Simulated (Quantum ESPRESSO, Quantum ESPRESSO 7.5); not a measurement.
# 2H-WSSe, 1 layer, stepped through biaxial strain

Wanted: a table for 2H-WSSe, 1 layer against biaxial strain, and what can be fitted to it.

Calculated with Quantum ESPRESSO 7.5; plane-wave DFT, PBE, GBRV ultrasoft pseudopotentials.

## (1) The structure

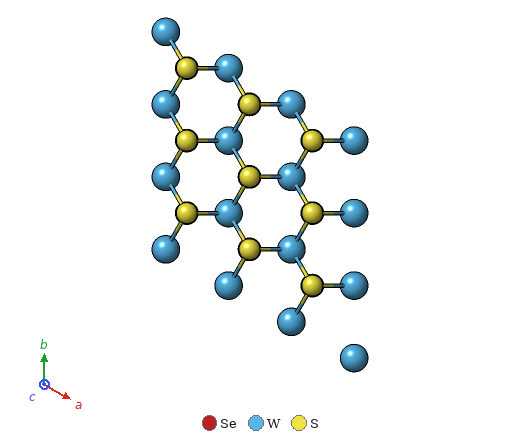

The cell as given, from above (selenium red, tungsten blue, sulfur yellow). 3×3×1 cells are drawn. Bonds to atoms that aren't drawn are left out. Some periodic images of atoms are drawn too.

The cell holds 3 atoms: 1 Se, 1 W and 1 S. Cell: a = 3.250 Å, b = 3.250 Å, c = 18.605 Å, α = 90.0°, β = 90.0°, γ = 120.0°. It derives from WSSe. Vacuum lies along c.

Set-up: Cell and atoms are first relaxed; each strained cell is then held and the atoms relax in it. A periodic run with 15 Å of vacuum in the starting cell and a dipole correction gives the vacuum levels, and bands follow along a path.

Members -2, -1, 0, 1 and 2 took the same steps and show in the table alone.

This sheet is a model structure: its symmetry is held, and its stability is not tested here.

## (2) Variable-cell relaxation of the reference

What the set-up leaves free in this member is relaxed.

ref.relax.in reads:

```
&control
  prefix = 'ref.relax'
  outdir = './out'
  pseudo_dir = './pseudo'
  nstep = 80
  forc_conv_thr = 0.0004
  calculation = 'vc-relax'
  etot_conv_thr = 1e-06
/
&system
  ibrav = 0
  nat = 3
  ntyp = 3
  ecutwfc = 50
  ecutrho = 250
  occupations = 'smearing'
  smearing = 'fd'
  degauss = 0.004
/
&electrons
  conv_thr = 1e-09
  mixing_beta = 0.4
  electron_maxstep = 120
  mixing_mode = 'plain'
/
&ions
/
&cell
  cell_dofree = '2Dxy'
  press_conv_thr = 0.3
/
ATOMIC_SPECIES
  Se  78.9710  se_pbe_v1.uspp.F.UPF
  W   183.8400  w_pbe_v1.2.uspp.F.UPF
  S   32.0600  s_pbe_v1.4.uspp.F.UPF
CELL_PARAMETERS angstrom
  3.25000000000000 0.00000000000000 0.00000000000000
  -1.62500000000000 2.81458256229943 0.00000000000000
  0.00000000000000 0.00000000000000 18.60481280840027
ATOMIC_POSITIONS crystal
  Se  0.333333333300 0.666666666700 0.403121497498
  W   0.000000000000 0.000000000000 0.505821801651
  S   0.333333333300 0.666666666700 0.596878502502
K_POINTS automatic
  12 12 1 0 0 0
```

On the command line:

```sh
$ OMP_NUM_THREADS=1 mpirun -n 4 pw.x -nk 4 -in ref.relax.in > ref.relax.out
```

The program printed:

```text
Program PWSCF v.7.5 starts
[citation notice left out]

     Parallel version (MPI & OpenMP), running on       4 processor cores
     Number of MPI processes:                 4
     Threads/MPI process:                     1

     MPI processes distributed on     1 nodes
[...]
Current dimensions of program PWSCF are:
     Max number of different atomic species (ntypx) = 10
     Max number of k-points (npk) =  40000
     Max angular momentum in pseudopotentials (lmaxx) =  4
     Message from routine setup:
     using ibrav=0 with symmetry is DISCOURAGED, use correct ibrav instead

     K-points division:     npool     =       4
     Subspace diagonalization in iterative solution of the eigenvalue problem:
     a serial algorithm will be used

     G-vector sticks info
     --------------------
     sticks:   dense  smooth     PW     G-vecs:    dense   smooth      PW
     Sum         649     511    163                76845    54789    9045

     Using Slab Decomposition

     bravais-lattice index     =            0
     lattice parameter (alat)  =       6.1416  a.u.
     unit-cell volume          =    1148.4690 (a.u.)^3
     number of atoms/cell      =            3
     number of atomic types    =            3
     number of electrons       =        26.00
     number of Kohn-Sham states=           17
     kinetic-energy cutoff     =      50.0000  Ry
     charge density cutoff     =     250.0000  Ry
     scf convergence threshold =      1.0E-09
     mixing beta               =       0.4000
     number of iterations used =            8  plain     mixing
     energy convergence thresh.=      1.0E-06
     force convergence thresh. =      4.0E-04
     press convergence thresh. =      3.0E-01
     Exchange-correlation=  SLA  PW   PBX  PBC
                           (   1   4   3   4   0   0   0)
     nstep                     =           80

     celldm(1)=   6.141610  celldm(2)=   0.000000  celldm(3)=   0.000000
     celldm(4)=   0.000000  celldm(5)=   0.000000  celldm(6)=   0.000000

     crystal axes: (cart. coord. in units of alat)
               a(1) = (   1.000000   0.000000   0.000000 )
               a(2) = (  -0.500000   0.866025   0.000000 )
               a(3) = (   0.000000   0.000000   5.724558 )

     reciprocal axes: (cart. coord. in units 2 pi/alat)
               b(1) = (  1.000000  0.577350 -0.000000 )
               b(2) = (  0.000000  1.154701  0.000000 )
               b(3) = (  0.000000 -0.000000  0.174686 )

     PseudoPot. # 1 for Se read from file:
     ./pseudo/se_pbe_v1.uspp.F.UPF
     Pseudo is Ultrasoft + core correction, Zval =  6.0
     Generated by new atomic code, or converted to UPF format
     Using radial grid of  877 points,  6 beta functions with:
                l(1) =   0
                l(2) =   0
                l(3) =   1
                l(4) =   1
                l(5) =   2
                l(6) =   2
     Q(r) pseudized with  8 coefficients,  rinner =    1.300   1.300   1.300
                                                       1.300   1.300

     PseudoPot. # 2 for W  read from file:
     ./pseudo/w_pbe_v1.2.uspp.F.UPF
     Pseudo is Ultrasoft + core correction, Zval = 14.0
     Generated by new atomic code, or converted to UPF format
     Using radial grid of  923 points,  8 beta functions with:
                l(1) =   0
                l(2) =   0
                l(3) =   0
                l(4) =   1
                l(5) =   1
                l(6) =   2
                l(7) =   2
                l(8) =   3
     Q(r) pseudized with  6 coefficients,  rinner =    1.350   1.350   1.350
                                                       1.350   1.350   1.350
                                                       1.350

     PseudoPot. # 3 for S  read from file:
     ./pseudo/s_pbe_v1.4.uspp.F.UPF
     Pseudo is Ultrasoft + core correction, Zval =  6.0
     Generated by new atomic code, or converted to UPF format
     Using radial grid of  907 points,  6 beta functions with:
                l(1) =   0
                l(2) =   0
                l(3) =   1
                l(4) =   1
                l(5) =   2
                l(6) =   2
     Q(r) pseudized with  8 coefficients,  rinner =    1.300   1.300   1.300
                                                       1.300   1.300

     atomic species   valence    mass     pseudopotential
     Se                6.00    78.97100     Se( 1.00)
     W                14.00   183.84000     W ( 1.00)
     S                 6.00    32.06000     S ( 1.00)

      6 Sym. Ops. (no inversion) found

   Cartesian axes

     site n.     atom                  positions (alat units)
         1        Se     tau(   1) = (  -0.0000000   0.5773503   2.3076923  )
         2        W      tau(   2) = (   0.0000000   0.0000000   2.8956061  )
         3        S      tau(   3) = (  -0.0000000   0.5773503   3.4168655  )

     number of k points=    19  Fermi-Dirac smearing, width (Ry)=  0.0040
                       cart. coord. in units 2pi/alat
        k(    1) = (   0.0000000   0.0000000   0.0000000), wk =   0.0138889
        k(    2) = (   0.0000000   0.0962250   0.0000000), wk =   0.0833333
        k(    3) = (   0.0000000   0.1924501   0.0000000), wk =   0.0833333
        k(    4) = (   0.0000000   0.2886751   0.0000000), wk =   0.0833333
        k(    5) = (   0.0000000   0.3849002   0.0000000), wk =   0.0833333
        k(    6) = (   0.0000000   0.4811252   0.0000000), wk =   0.0833333
        k(    7) = (   0.0000000  -0.5773503   0.0000000), wk =   0.0416667
        k(    8) = (   0.0833333   0.1443376   0.0000000), wk =   0.0833333
        k(    9) = (   0.0833333   0.2405626   0.0000000), wk =   0.1666667
        k(   10) = (   0.0833333   0.3367877   0.0000000), wk =   0.1666667
[...]
k(   19) = (   0.3333333   0.5773503   0.0000000), wk =   0.0277778

     Dense  grid:    76845 G-vectors     FFT dimensions: (  32,  32, 180)

     Smooth grid:    54789 G-vectors     FFT dimensions: (  27,  27, 160)

     Estimated max dynamical RAM per process >     203.73 MB

     Estimated total dynamical RAM >     758.65 MB

     Check: negative core charge=   -0.000001

     Initial potential from superposition of free atoms

     starting charge      25.8996, renormalised to      26.0000

     negative rho (up, down):  6.115E-02 0.000E+00
     Starting wfcs are   21 randomized atomic wfcs

     total cpu time spent up to now is        2.1 secs

     per-process dynamical memory:    81.7 Mb

     Self-consistent Calculation

     iteration #  1     ecut=    50.00 Ry     beta= 0.40
[...]
atom    3 type  3   force =     0.00000000    0.00000000   -0.06726885

     Total force =     0.100825     Total SCF correction =     0.000133

     Computing stress (Cartesian axis) and pressure

     negative rho (up, down):  6.577E-02 0.000E+00
          total   stress  (Ry/bohr**3)                   (kbar)     P=      -31.15
  -0.00010849   0.00000000   0.00000000          -15.96        0.00        0.00
  -0.00000000  -0.00010849   0.00000000           -0.00      -15.96        0.00
   0.00000000   0.00000000  -0.00041828            0.00        0.00      -61.53

     Energy error            =      1.8E-02 Ry
     Gradient error          =      7.5E-02 Ry/Bohr
     Cell gradient error     =      1.6E+01 kbar

     number of scf cycles    =   2
     number of bfgs steps    =   1

     enthalpy           old  =    -226.9578595407 Ry
     enthalpy           new  =    -226.9757552934 Ry

     CASE: enthalpy          _new < enthalpy          _old

     new trust radius        =       0.1103979461 bohr
     new conv_thr            =       0.0000000010 Ry

     new unit-cell volume =   1129.06238 a.u.^3 (   167.30978 Ang^3 )
     density =      2.92658 g/cm^3

CELL_PARAMETERS (angstrom)
   3.222424117  -0.000000000   0.000000000
  -1.611212058   2.790701147   0.000000000
   0.000000000   0.000000000  18.604812808

ATOMIC_POSITIONS (crystal)
Se               0.3333333333        0.6666666667        0.4091161420
W                0.0000000000        0.0000000000        0.5053068171
S                0.3333333333        0.6666666667        0.5913988425

[...]
NEW-OLD atomic charge density approx. for the potential
     New effective cutoffs (rho, wfc):  253.98   50.85

     Check: negative core charge=   -0.000001

     negative rho (up, down):  6.604E-02 0.000E+00

     total cpu time spent up to now is       46.2 secs

     per-process dynamical memory:    87.8 Mb

     Self-consistent Calculation

     iteration #  1     ecut=    50.00 Ry     beta= 0.40
     Davidson diagonalization with overlap
     ethr =  1.00E-06,  avg # of iterations =  9.6

     negative rho (up, down):  6.604E-02 0.000E+00

     total cpu time spent up to now is       49.4 secs

     total energy              =    -226.98708034 Ry
     estimated scf accuracy    <       0.00248546 Ry

[...]
iteration # 10     ecut=    50.00 Ry     beta= 0.40
[...]
negative rho (up, down):  6.601E-02 0.000E+00

[...]
End of self-consistent calculation

[...]
the Fermi energy is     0.9886 ev

!    total energy              =    -226.98800300 Ry
     estimated scf accuracy    <          2.2E-10 Ry
     smearing contrib. (-TS)   =      -0.00000000 Ry
     internal energy E=F+TS    =    -226.98800300 Ry

     The total energy is F=E-TS. E is the sum of the following terms:
     one-electron contribution =    -938.15825977 Ry
     hartree contribution      =     469.63704645 Ry
     xc contribution           =     -79.36466781 Ry
     ewald contribution        =     320.89787814 Ry

     convergence has been achieved in  10 iterations

     negative rho (up, down):  6.601E-02 0.000E+00

     Forces acting on atoms (cartesian axes, Ry/au):

     atom    1 type  1   force =     0.00000000    0.00000000    0.03975953
     atom    2 type  2   force =     0.00000000    0.00000000   -0.00339318
     atom    3 type  3   force =     0.00000000    0.00000000   -0.03636634

     Total force =     0.053989     Total SCF correction =     0.000075

     Computing stress (Cartesian axis) and pressure

     negative rho (up, down):  6.601E-02 0.000E+00
          total   stress  (Ry/bohr**3)                   (kbar)     P=      -12.98
  -0.00002206   0.00000000   0.00000000           -3.24        0.00        0.00
   0.00000000  -0.00002206   0.00000000            0.00       -3.24        0.00
   0.00000000   0.00000000  -0.00022050            0.00        0.00      -32.44

     Energy error            =      1.2E-02 Ry
     Gradient error          =      4.0E-02 Ry/Bohr
     Cell gradient error     =      3.2E+00 kbar

     number of scf cycles    =   3
     number of bfgs steps    =   2

     enthalpy           old  =    -226.9757552934 Ry
     enthalpy           new  =    -226.9880030011 Ry

     CASE: enthalpy          _new < enthalpy          _old

     new trust radius        =       0.1217850906 bohr
     new conv_thr            =       0.0000000010 Ry

     new unit-cell volume =   1123.17487 a.u.^3 (   166.43734 Ang^3 )
     density =      2.94192 g/cm^3

CELL_PARAMETERS (angstrom)
   3.214011453  -0.000000000   0.000000000
  -1.607005727   2.783415567   0.000000000
   0.000000000   0.000000000  18.604812808

ATOMIC_POSITIONS (crystal)
Se               0.3333333333        0.6666666667        0.4125800787
W                0.0000000000        0.0000000000        0.5049968866
S                0.3333333333        0.6666666667        0.5882448364

[...]
NEW-OLD atomic charge density approx. for the potential
     New effective cutoffs (rho, wfc):  255.24   51.11

     Check: negative core charge=   -0.000001

     negative rho (up, down):  6.657E-02 0.000E+00

     total cpu time spent up to now is       67.4 secs

     per-process dynamical memory:    87.8 Mb

[...]
!    total energy              =    -226.99190173 Ry
[...]
Total force =     0.007652     Total SCF correction =     0.000073
[...]
number of bfgs steps    =   3
[...]
new trust radius        =       0.0148875630 bohr
[...]
!    total energy              =    -226.99223174 Ry
[...]
Total force =     0.002755     Total SCF correction =     0.000027
[...]
number of bfgs steps    =   4
[...]
new trust radius        =       0.0212499737 bohr
[...]
!    total energy              =    -226.99253136 Ry
[...]
Total force =     0.006489     Total SCF correction =     0.000025
[...]
number of bfgs steps    =   5
[...]
new trust radius        =       0.0233749711 bohr
[...]
!    total energy              =    -226.99276337 Ry
[...]
Total force =     0.005695     Total SCF correction =     0.000053
[...]
number of bfgs steps    =   6
[...]
new trust radius        =       0.0197068416 bohr
[...]
!    total energy              =    -226.99285694 Ry
[...]
Total force =     0.001666     Total SCF correction =     0.000035
[...]
number of bfgs steps    =   7
[...]
new trust radius        =       0.0026566874 bohr
[...]
!    total energy              =    -226.99286006 Ry
[...]
Total force =     0.000356     Total SCF correction =     0.000019
[...]
number of bfgs steps    =   8
[...]
new trust radius        =       0.0005479406 bohr
[...]
!    total energy              =    -226.99286027 Ry
[...]
Total force =     0.000004     Total SCF correction =     0.000007
[...]
Self-consistent Calculation

     iteration #  1     ecut=    50.00 Ry     beta= 0.40
     Davidson diagonalization with overlap
     ethr =  1.00E-06,  avg # of iterations = 14.4

     negative rho (up, down):  6.288E-02 0.000E+00

     total cpu time spent up to now is      194.4 secs

     total energy              =    -226.97184817 Ry
     estimated scf accuracy    <       0.11111229 Ry

[...]
iteration #  9     ecut=    50.00 Ry     beta= 0.40
[...]
[key lines of the parts left out:]
total energy              =    -226.99286253 Ry
the Fermi energy is     0.9107 ev
convergence has been achieved in   7 iterations
```

Wall time 3.7 min (4 MPI ranks of Arm Neoverse V1, shared host); peak memory 0.92 GiB; 15 min of CPU time.

The steps of the relaxation:

```csv
step,energy less that of the first step (eV),largest force (eV/Å),volume (Å³)
1,0.0000,2.5804,170.19
2,-0.2435,1.9214,168.66
3,-0.4101,1.0223,167.31
4,-0.4632,0.1605,166.44
5,-0.4677,0.0510,167.07
6,-0.4717,0.1332,168.13
7,-0.4749,0.1185,169.30
8,-0.4762,0.0350,170.29
9,-0.4762,0.0075,170.31
10,-0.4762,0.0001,170.28
11,-0.4763,0.0001,170.28
```

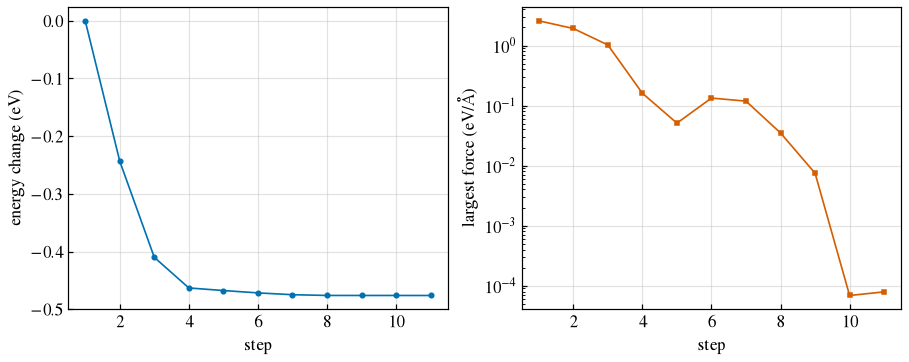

Energy and largest force along the relaxation.

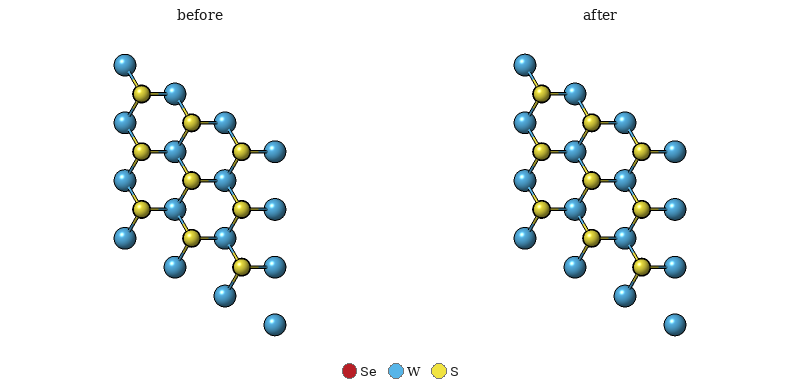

Before and after, at one scale. Bonds to atoms that aren't drawn are left out.

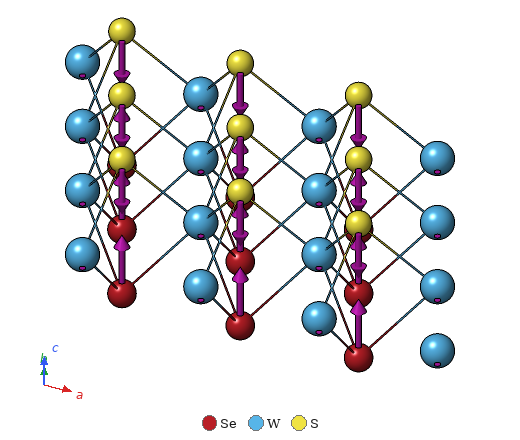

Displacements in the relaxation, exaggerated, measured against the changing cell; the longest in the cell stands for 0.18 Å. Bonds to atoms that aren't drawn are left out. 3×3×1 cells are drawn. Some periodic images of atoms are drawn too.

```
cell as run  before  after  change
      a (Å)   3.250  3.251  +0.0 %
      b (Å)   3.250  3.251  +0.0 %
```

The atoms that moved most (Å, along periodic axes as changes of fractional coordinates times the final cell, across vacuum about the mean position):

```
atom     dx     dy      dz  length
 Se1  0.000  0.000   0.182   0.182
  S3  0.000  0.000  -0.169   0.169
  W2  0.000  0.000  -0.013   0.013
```

Final coordinates:

```cif
data_structure
_symmetry_space_group_name_H-M 'P 1'
_symmetry_Int_Tables_number 1
_cell_length_a 3.2509
_cell_length_b 3.2509
_cell_length_c 18.6048
_cell_angle_alpha 90.000
_cell_angle_beta 90.000
_cell_angle_gamma 120.000
_cell_volume 170.28
loop_
_atom_site_label
_atom_site_type_symbol
_atom_site_fract_x
_atom_site_fract_y
_atom_site_fract_z
_atom_site_occupancy
Se1 Se 0.33333 0.66667 0.41292 1
W2 W 0.00000 0.00000 0.50510 1
S3 S 0.33333 0.66667 0.58780 1
```

 The last row is no step: it is a fresh SCF in the final cell with a new plane-wave basis, -0 meV from the row before.

This step gave:

| Item | Value |
| --- | --- |
| free energy | -3088.3952 eV |
| Fermi energy | 0.9107 eV |

(Part 1 of 7 ends here.)

[Logs are printed without paths, hosts, clocks, repeated set-up lines and the standing remarks that a program may print on its own settings, such as how far it seeks lower states.]

[Hosts, paths, dates, database ids (printed as entryN), source tags and the programs' standing remarks are cut or masked in the printed files.]

[Maps of the electrostatic potential energy from the unnamed code leave out the sawtooth potential of an applied field or a dipole correction, so their vacuum need not be flat; planar profiles and work functions include it.]
